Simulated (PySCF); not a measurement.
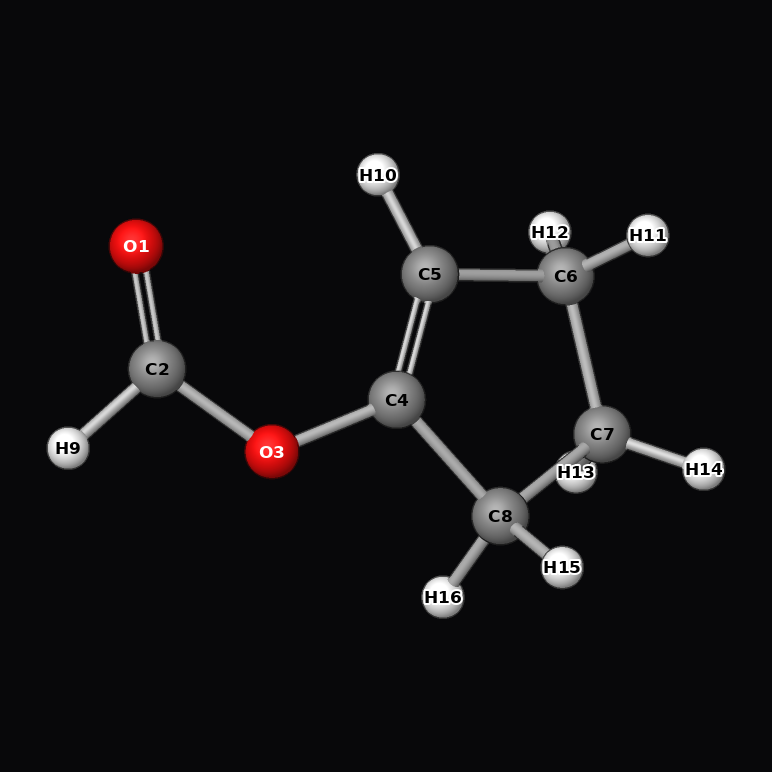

The questions are on isotropic NMR shieldings of the H atoms. Geometry: a frame of a GFN2-xTB molecular-dynamics simulation, not a minimum. Method: GIAO PBE0/pcSseg-1 NMR shielding, non-relativistic, gas phase (PySCF 2.14.0).

List the isotropic NMR shieldings of the H atoms.

```
atom  σ (ppm)
  H9    22.86
 H10    25.60
 H11    29.00
 H12    29.75
 H13    29.45
 H14    30.21
 H15    28.18
 H16    29.00
```

Timing: the PBE0/pcSseg-1 NMR shielding run behind this (16 atoms in its input) took 21 s of wall time on one thread (processor not recorded).
